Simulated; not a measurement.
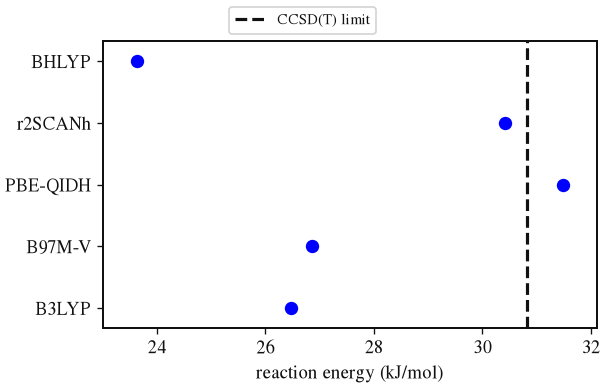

Electronic reaction energy of CH₃FGeS (C[S][Ge][F]) [singlet] + C₂H₅FO (CC(O)F) → C₃H₇FO (COC(C)F) + GeHSF ([F][Ge][SH]) [singlet] (SMILES in brackets) at several levels (functionals in def2-TZVPP unless a basis is named), isolated molecules at PBE0-D4 triple-zeta geometries, minima by their frequencies, no zero-point or thermal terms. The line is frozen-core CCSD(T) at the basis limit (MP2 extrapolated from triple and quadruple zeta, plus CCSD(T) less MP2 in a smaller set). PBE-QIDH holds a correlation term that converges slowly with the basis, so part of the distance to the limit is basis error. No dispersion term is added to BHLYP, r2SCANh, PBE-QIDH and B3LYP.

Q: Which level comes closest to the line (CCSD(T) limit), and which misses most?

A: Closest r2SCANh (30.4 kJ/mol), against 30.8 kJ/mol; farthest BHLYP (23.6 kJ/mol).

Q: What do zero-point energy and temperature add?

A: Zero-point change −4.5 kJ/mol; at 298.15 K and 1 bar the CCSD(T) limit plus thermal terms gives an enthalpy of reaction of 25.7 and a free energy of 27.2 kJ/mol (harmonic PBE0-D4 modes, ideal gas).

Known limits of this run: no scalar relativity up to krypton; outer-core shells are correlated without core-valence functions, which makes the correlated values less sure; one conformer of each flexible molecule.
